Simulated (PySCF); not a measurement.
# CHF6NP2Pd (SMILES [H][Pd]([C]#N)(<-[P](F)(F)F)<-[P](F)(F)F): what the fields show

Input

```
{"job": {"kind": "hnmr", "xc": "PBE0", "basis": {"default": "pcSseg-1", "Pd": "us-x2c-TZVPall-2c"}, "rel": "so"}, "charge": 0, "multiplicity": 1}
Pd     0.226112    -0.025906     0.006350
H      1.774351    -0.251793     0.242461
P      0.658810     2.128506     0.325572
F      2.100359     2.692309     0.050616
F      0.451456     2.650031     1.792351
F     -0.171773     3.193067    -0.470909
C     -1.764733     0.248333    -0.275762
N     -2.913201     0.375115    -0.412442
P      0.010286    -2.226958    -0.241915
F     -0.814977    -2.977981     0.860829
F      1.277321    -3.157001    -0.290474
F     -0.718532    -2.730482    -1.535677
```

Run with:

```sh
OMP_NUM_THREADS=1 python heavy_run.py task.json out
```

Geometry: PBE0-D3(BJ)/def2-SVP.

Level of theory: PySCF, PBE0/pcSseg-1 Pd:us-x2c-TZVPall-2c, SCF density, gas phase, X2C.

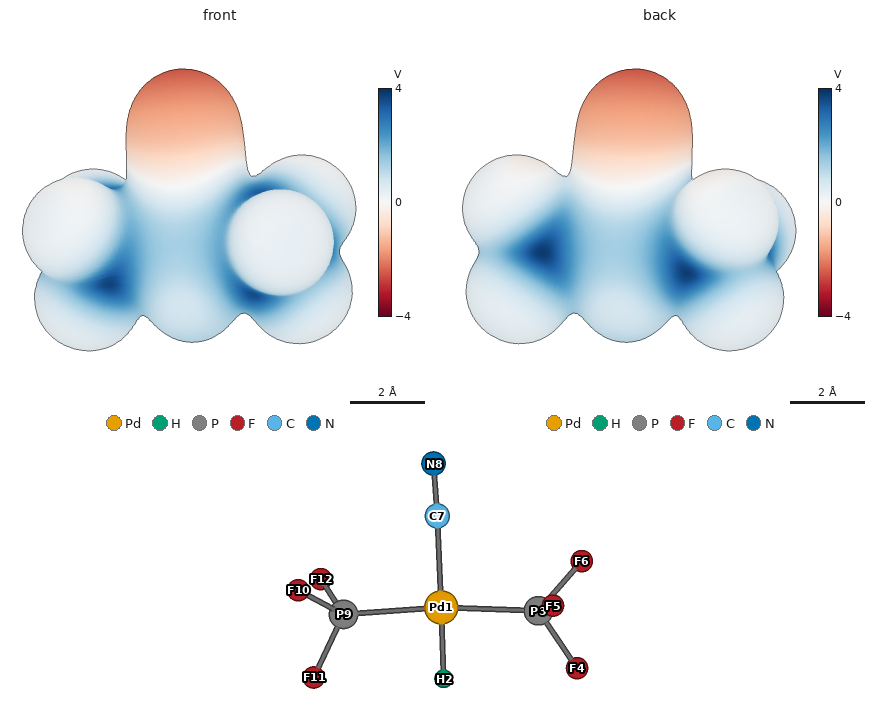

Figure 1. The molecular electrostatic potential painted on the density surface at 0.004 e/bohr³, seen from the front and from behind; red is negative and blue positive. The bare structure is drawn below in the same view.

> Which sites attract a positive test charge, and which a negative one?

A positive charge is drawn to the negative regions and a negative charge to the positive ones. The most negative region (about −2.4 V) lies over N8, the most positive (about +3.6 V) over P3 and P9. N8 is the likeliest acceptor of a hydrogen bond.

> How polar is the molecule by this calculation?

Its dipole moment is 5.09 D.

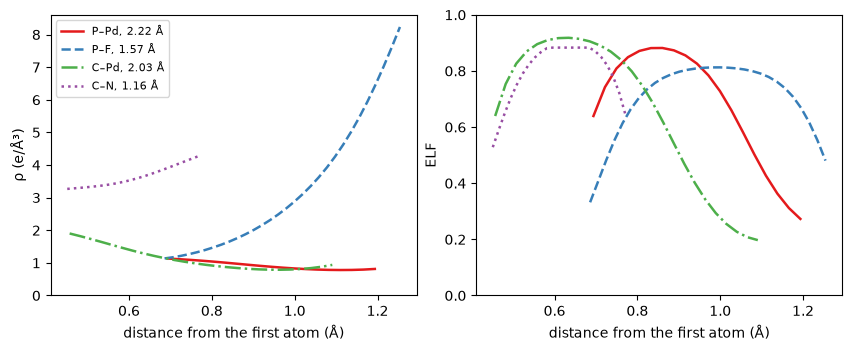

Figure 2. Electron density and ELF along straight lines between neighbouring atoms. The curves leave out the atomic cores.

> What can be read from the curves?

P–Pd (2.22 Å): ρ is about 0.78 e/Å³ halfway; the ELF peaks at about 0.90 between the atoms.
P–F (1.57 Å): ρ at the midpoint is about 1.4 e/Å³; the ELF peaks at about 0.80 between the atoms; a polar covalent bond.
C–Pd (2.03 Å): ρ at the midpoint is about 0.81 e/Å³; the ELF peaks at about 0.90 in the valence shell of C, 0.6 Å from its nucleus, and is about 0.25 at the midpoint.
C–N (1.16 Å): ρ at the midpoint is about 3.5 e/Å³; the ELF peaks at about 0.90 between the atoms; a short, multiple covalent bond.

Run time: the PySCF run behind this (12 atoms in its input) needed 11 min on one thread of Arm Neoverse V2, with a peak memory of 2.1 GiB. The host was shared with other jobs, which can slow a run.
